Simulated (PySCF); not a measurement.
| atom | x (Å) | y (Å) | z (Å) |
| --- | --- | --- | --- |
| C | 2.6072 | -0.4064 | -0.7003 |
| C | 1.1201 | -0.5754 | -0.9854 |
| C | 0.2791 | 0.3722 | -0.1961 |
| C | -1.0428 | 0.2601 | 0.0468 |
| C | -1.9236 | -0.8686 | -0.4279 |
| C | -1.7091 | -1.9268 | 0.6060 |
| O | -1.0109 | -2.8965 | 0.4819 |
| Si | -1.5015 | 1.7603 | 1.1220 |
| Si | 0.7694 | 2.0084 | 0.6590 |
| H | 2.9232 | 0.6128 | -0.9152 |
| H | 2.8161 | -0.6173 | 0.3462 |
| H | 3.1941 | -1.0877 | -1.3128 |
| H | 0.8223 | -1.6055 | -0.7704 |
| H | 0.9352 | -0.3989 | -2.0523 |
| H | -2.9655 | -0.5495 | -0.4454 |
| H | -1.6162 | -1.2266 | -1.4118 |
| H | -2.2040 | -1.7013 | 1.5722 |
| H | -2.5522 | 2.5874 | 0.5139 |
| H | -2.0068 | 1.3847 | 2.4489 |
| H | 1.2598 | 3.0301 | -0.2759 |
| H | 1.7971 | 1.8615 | 1.6961 |

Geometry: GFN2-xTB.

Theory: PBE0/pcSseg-1, SCF density, gas phase, non-relativistic (PySCF).

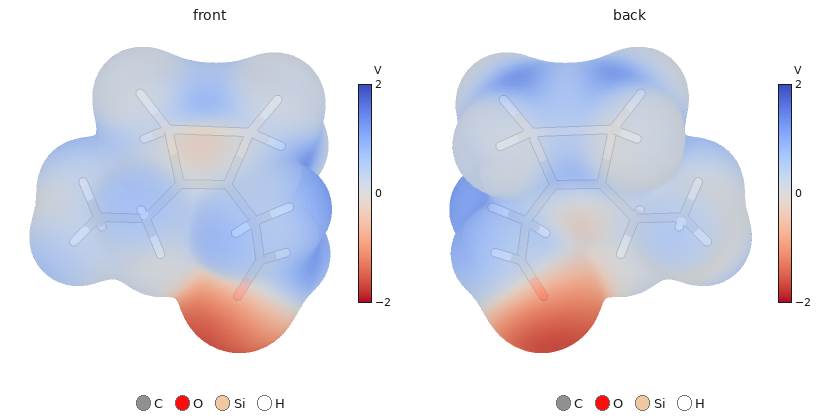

C6H12OSi2 (SMILES CCC1=C(CC=O)[SiH2][SiH2]1). The electrostatic potential painted on the density surface at 0.002 e/bohr³, seen from the front and from behind; red is negative and blue positive.

Describe the electrostatic potential map.

Answer. The most negative region (about −1.6 V) lies over O7, the most positive (about +1.2 V) over Si8 and Si9. O7 is a likely acceptor of a hydrogen bond.

What dipole moment does the calculation give?

Answer. Its dipole moment is 2.05 D.

Run time: the PBE0/pcSseg-1 NMR shielding run behind this (21 atoms in its input) needed 1.9 min (wall time) on one thread of Arm Neoverse N1, with a peak memory of 1.1 GiB. The host was shared, so the time is rough.
